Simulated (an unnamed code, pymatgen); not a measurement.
# From a powder pattern to the unit cell

A single-phase powder gives the lines below with neutrons of λ = 1.594 Å (absorption by Ir left out). It contains Ir, Fe, Ca and H.

Calculated pattern (pymatgen): kinematic powder neutron diffraction, constant wavelength, bound coherent scattering lengths of natural elements, Lorentz factor 1/(sin² θ cos θ), nuclear scattering alone, isotropic B of 0.39 Å² (Ir), 0.51 Å² (Fe), 0.77 Å² (Ca) and 1.06 Å² (H). In this Laue class inequivalent planes fall at the same angle; a line is named by one strong member, which may differ between radiations. Listed are lines of intensity 1 or more between 10° and 75°.

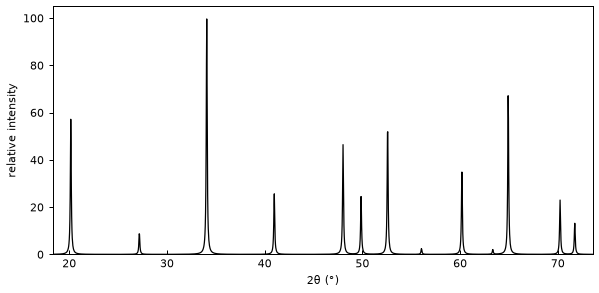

| 2θ (°) | d (Å) | I |
| --- | --- | --- |
| 20.159 | 4.5539 | 57.5 |
| 27.173 | 3.3927 | 9.2 |
| 34.068 | 2.7207 | 100.0 |
| 40.979 | 2.2769 | 25.8 |
| 48.018 | 1.9588 | 46.4 |
| 49.865 | 1.8906 | 24.5 |
| 52.581 | 1.7994 | 55.7 |
| 56.046 | 1.6964 | 2.5 |
| 60.181 | 1.5897 | 34.9 |
| 63.343 | 1.5180 | 2.0 |
| 64.922 | 1.4849 | 68.2 |
| 70.228 | 1.3856 | 23.0 |
| 71.731 | 1.3603 | 13.2 |

**Task.** Index the lines, give the cell and say what the absences tell of the space group.

A cell with hexagonal axes accounts for every line: 1/d² = 4(h² + hk + k²)/(3a²) + l²/c². Least squares over the listed lines gives 4/(3a²) = 0.086875 and 1/c² = 0.048221 Å⁻².

```
2θ (°)  1/d² obs  hkl  1/d² calc
20.159   0.04822  001    0.04822
27.173   0.08688  100    0.08688
34.068   0.13509  101    0.13510
40.979   0.19289  002    0.19289
48.018   0.26063  110    0.26063
49.865   0.27976  012    0.27976
52.581   0.30884  111    0.30885
56.046   0.34750  200    0.34750
60.181   0.39573  201    0.39572
63.343   0.43399  003    0.43399
64.922   0.45351  112    0.45351
70.228   0.52087  013    0.52087
71.731   0.54039  202    0.54039
```

Cell: a = 3.9176 Å, c = 4.5539 Å; volume 60.5 Å³.

In the true structure no condition holds for general hkl: the lattice is primitive. The space group sets no further condition on zones or rows. Absences alone leave P3, P-3, P312, P321, P3m1, P31m, P-31m, P-3m1, P6, P-6, P6/m, P622, P6mm, P-6m2, P-62m and P6/mmm; intensities must choose among them.

The lines alone don't give the cell's content. In the model, 1 formula unit of CaFeHIr fills the cell, 15.1 Å³ a site, density 7.93 g/cm³.

Structure used (CaFeHIr, P3m1 (no. 156)):

| site | atom | x | y | z |
| --- | --- | --- | --- | --- |
| 1a | Ir | 0 | 0 | 0.5112 |
| 1b | Fe | 1/3 | 2/3 | 0.5754 |
| 1c | Ca | 2/3 | 1/3 | 0.0367 |
| 1b | H | 1/3 | 2/3 | 0.9119 |

The structure is made up (other elements in a known structure type) and was relaxed with DFT (PBEsol) in that symmetry; it need not be stable.

Run times and hardware (CaFeHIr), all on 4 threads of Arm Neoverse V2, shared host:

| program | run | level | atoms | k-mesh | cutoff | wall time |
| --- | --- | --- | --- | --- | --- | --- |
| pymatgen | neutron powder pattern | – | – | – | – | 1.4 s |
| unnamed code | cell relaxation | PBEsol, spin-polarised | 4 | 8×8×6 | 420 eV | 49 s |

[Logs are printed without paths, hosts, clocks, repeated set-up lines and the standing remarks that a program may print on its own settings, such as how far it seeks lower states.]

[A formula made up here can match a known compound.]
